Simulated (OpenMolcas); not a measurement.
## C2HF2Ge: single-point calculation (part 1 of 2)

The run: single-point calculation of C2HF2Ge, multiplicity 2. Method and program: MC-PDFT (ftrevPBE)/ANO-S-VDZP (OpenMolcas 26.06).

The geometry comes from this level: PBE0-D4/def2-TZVP.

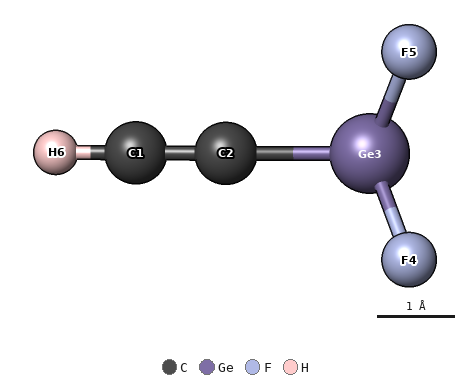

Fig. 1: The structure as given in the input (ball-and-stick view, seen at a tilt; atoms are numbered from 1 in the order of the input). Sticks mark near contacts. Bond lengths as drawn: C–C 1.21 Å, C–Ge 1.89 Å, C–H 1.07 Å and F–Ge 1.73 Å.

The input:
```
* C2HF2Ge MC-PDFT
&GATEWAY
Coord
6
angstrom
C       -0.190100       0.518400       1.692900
C       -0.131400       0.204200       0.530300
Ge      -0.289600      -0.139700      -1.323100
F       -0.276600      -1.850600      -1.565100
F        1.142900       0.424100      -2.108200
H       -0.213200       0.779700       2.727000
Basis=ANO-S-VDZP
Group=NoSym
RICD
&SEWARD
&RASSCF
FileOrb=$CurrDir/step2.RasOrb
Spin=2
Nactel=5 0 0
Inactive=29
Ras2=6
OrbListing=Nothing
OrbAppear=Compact
&MCPDFT
KSDFT=FT:revPBE
```

Run on 1 thread of Intel Xeon @ 2.50GHz (Skylake/Cascade Lake), 160 GiB of memory available, shared host.

Command:
```bash
export MOLCAS_MEM=1860
pymolcas step11.input > step11.log
```

Output:
```
--- Start Module: gateway ---

                                              &GATEWAY

                       available to each process: 1.9 GB of memory, 1 thread

++    Symmetry information:
      ---------------------

                    Character Table for C1

                             E
                    a        1  x, y, xy, Rz, z, xz, Ry, yz, Rx, I
--

++    Basis set information:
      ----------------------

      Basis set label: C.ANO-S...3S2P1D.

      Electronic valence basis set:
      ------------------
      Associated Effective Charge   6.000000 au
      Associated Actual Charge      6.000000 au
      Nuclear Model: Point charge

      Shell  nPrim  nBasis  Cartesian Spherical Contaminant
         s      10       3        X
         p       6       2        X
         d       3       1                 X

      Basis set label: GE.ANO-S...5S4P2D.

      Electronic valence basis set:
      ------------------
      Associated Effective Charge  32.000000 au
      Associated Actual Charge     32.000000 au
      Nuclear Model: Point charge

      Shell  nPrim  nBasis  Cartesian Spherical Contaminant
         s      17       5        X
         p      15       4        X
         d       9       2                 X

      Basis set label: F.ANO-S...3S2P1D.

      Electronic valence basis set:
      ------------------
      Associated Effective Charge   9.000000 au
      Associated Actual Charge      9.000000 au
      Nuclear Model: Point charge

      Shell  nPrim  nBasis  Cartesian Spherical Contaminant
         s      10       3        X
         p       6       2        X
         d       3       1                 X

      Basis set label: H.ANO-S...2S1P.

      Electronic valence basis set:
      ------------------
      Associated Effective Charge   1.000000 au
      Associated Actual Charge      1.000000 au
      Nuclear Model: Point charge

      Shell  nPrim  nBasis  Cartesian Spherical Contaminant
         s       7       2        X
         p       3       1        X
--

++    Molecular structure info:
      -------------------------

                    ************************************************
                    **** Cartesian Coordinates / bohr, angstrom ****
                    ************************************************

     Center  Label                x              y              z                     x              y              z
        1      C1              -0.359237       0.979634       3.199117             -0.190100       0.518400       1.692900
        2      C2              -0.248310       0.385882       1.002122             -0.131400       0.204200       0.530300
        3      GE3             -0.547265      -0.263995      -2.500297             -0.289600      -0.139700      -1.323100
        4      F4              -0.522698      -3.497127      -2.957610             -0.276600      -1.850600      -1.565100
        5      F5               2.159768       0.801433      -3.983921              1.142900       0.424100      -2.108200
        6      H6              -0.402890       1.473419       5.153283             -0.213200       0.779700       2.727000

                    ***************************************
                    *    InterNuclear Distances / bohr    *
                    ***************************************

               1 C1            2 C2            3 GE3           4 F4            5 F5            6 H6
    1 C1       0.000000
    2 C2       2.278516        0.000000
    3 GE3      5.836548        3.574724        0.000000
    4 F4       7.614027        5.552705        3.265407        0.000000
    5 F5       7.614012        5.552670        3.265624        5.169773        0.000000
    6 H6       2.016059        4.294039        7.849633        9.513531        9.513531        0.000000

                    *******************************************
                    *    InterNuclear Distances / angstrom    *
                    *******************************************

               1 C1            2 C2            3 GE3           4 F4            5 F5            6 H6
    1 C1       0.000000
    2 C2       1.205739        0.000000
    3 GE3      3.088568        1.891662        0.000000
    4 F4       4.029170        2.938365        1.727979        0.000000
    5 F5       4.029162        2.938346        1.728094        2.735726        0.000000
    6 H6       1.066852        2.272308        4.153847        5.034344        5.034344        0.000000

                    **************************************
                    *    Valence Bond Angles / degree    *
                    **************************************
                          Atom centers                 Phi
                      2 C2       1 C1       6 H6       178.19
--

            Nuclear Potential Energy            338.43949497 au

--- Stop Module: gateway /rc=_RC_ALL_IS_WELL_ ---
--- Module gateway spent 1 second ---

--- Start Module: seward ---

                                              &SEWARD

                       available to each process: 1.9 GB of memory, 1 thread

               SEWARD will generate:
                  Multipole Moment integrals up to order  2
                  Kinetic Energy integrals
                  Nuclear Attraction integrals (point charge)
                  One-Electron Hamiltonian integrals
                  Velocity integrals
                  Orbital angular momentum around ( -0.1245  -0.3860  -1.9068 )
                  Velocity quadrupole around ( -0.1245  -0.3860  -1.9068 )
                  RI decomposed two-electron repulsion integrals stored Cholesky style
                   - acCD auxiliary basis
                   - CD Threshold:   1.00E-04

                   Integrals are discarded if absolute value <: 1.00E-14
                   Integral cutoff threshold is set to       <: 1.00E-16

            Nuclear Potential Energy            338.43949497 au

      Basis set specifications :
      Symmetry species         a
      Basis functions           88

--- Stop Module: seward /rc=_RC_ALL_IS_WELL_ ---
--- Module seward spent 2 seconds ---

--- Start Module: rasscf ---

                                              &RASSCF

                       available to each process: 1.9 GB of memory, 1 thread

      Header of the ONEINT file:
      --------------------------

      OrdInt status: non-squared

      Cartesian coordinates in angstrom:
      -----------------------------------------------------
      No.  Label        X            Y            Z
      -----------------------------------------------------
       1   C1        -0.19010000   0.51840000   1.69290000
       2   C2        -0.13140000   0.20420000   0.53030000
       3   GE3       -0.28960000  -0.13970000  -1.32310000
       4   F4        -0.27660000  -1.85060000  -1.56510000
       5   F5         1.14290000   0.42410000  -2.10820000
       6   H6        -0.21320000   0.77970000   2.72700000
      -----------------------------------------------------
      Nuclear repulsion energy =  338.43949497

++    Wave function specifications:
      -----------------------------

      Number of closed shell electrons          58
      Number of electrons in active shells       5
      Max number of holes in RAS1 space          0
      Max nr of electrons in RAS3 space          0
      Number of inactive orbitals               29
      Number of active orbitals                  6
      Number of secondary orbitals              53
      Spin quantum number                      0.5
      State symmetry                             1
--

++    Orbital specifications:
      -----------------------

      Symmetry species                           1
                                                 a
      Frozen orbitals                            0
      Inactive orbitals                         29
      Active orbitals                            6
      RAS1 orbitals                              0
      RAS2 orbitals                              6
      RAS3 orbitals                              0
      Secondary orbitals                        53
      Deleted orbitals                           0
      Number of basis functions                 88
--

++    CI expansion specifications:
      ----------------------------

      Number of CSFs                           210
      Number of determinants                   300
      Number of root(s) required                 1
      Root chosen for geometry opt.              1
      CI root used                               1

      highest root included in the CI            1
      max. size of the explicit Hamiltonian    200
--

++    Optimization specifications:
      ----------------------------

      RASSCF algorithm: LK RI/DF
      Maximum number of macro iterations       200
      Maximum number of SX iterations          100
      Threshold for RASSCF energy            1.000E-08
      Threshold for max MO rotation          1.000E-01
      Threshold for max BLB element          1.000E-04
      Level shift parameter                  5.000E-01
      Make Quasi-Newton update
--

      The MO-coefficients are taken from the file:
      step2.RasOrb
      Title: RASSCF average (pseudo-natural) orbitals

      Total molecular charge    0.00

      ************************************************************************************************************************
      *                                            Wave function control section                                             *
      ************************************************************************************************************************

                                         RASSCF iterations: Energy and convergence statistics
                                         ----------------------------------------------------

          iter iter root      energy       change     param      element    value   shift minimum  type update hh:mm:ss
 Nr of preliminary CI iterations:   1
      Total energies have been shifted. Add                -2000.00 au
        1   1    4    1  -350.68915035    0.00E+00  -7.66E-05   25  65 1  6.85E-06   0.17   0.00    SX    NO    0:00:00
        2   1    4    1  -350.68915035   -9.73E-10   5.65E-05   25  65 1  2.84E-06   0.17   0.00    SX    NO    0:00:00
        3   1    3    1  -350.68915035   -3.88E-10   4.70E-05   25  65 1  1.83E-06   0.17   0.00    SX    NO    0:00:00
        4   4    3    1  -350.68915119   -8.33E-07*  4.89E-05   21  35 1 -1.49E-06   0.17   0.00    SX    NO    0:00:00
        5   1    3    1  -350.68915119   -1.86E-10  -4.93E-05   21  30 1  1.16E-06   0.17   1.59    QN   YES    0:00:00
      Convergence after  5 iterations
        6   1    3    1  -350.68915119   -1.08E-10  -4.93E-05   21  30 1  7.78E-07   0.17   1.59    QN   YES    0:00:00
```

Run time: the OpenMolcas run behind this (6 atoms in its input) needed 9.6 s of wall time on one thread of Intel Xeon Platinum 8259CL (Skylake/Cascade Lake). The machine was shared with other jobs.
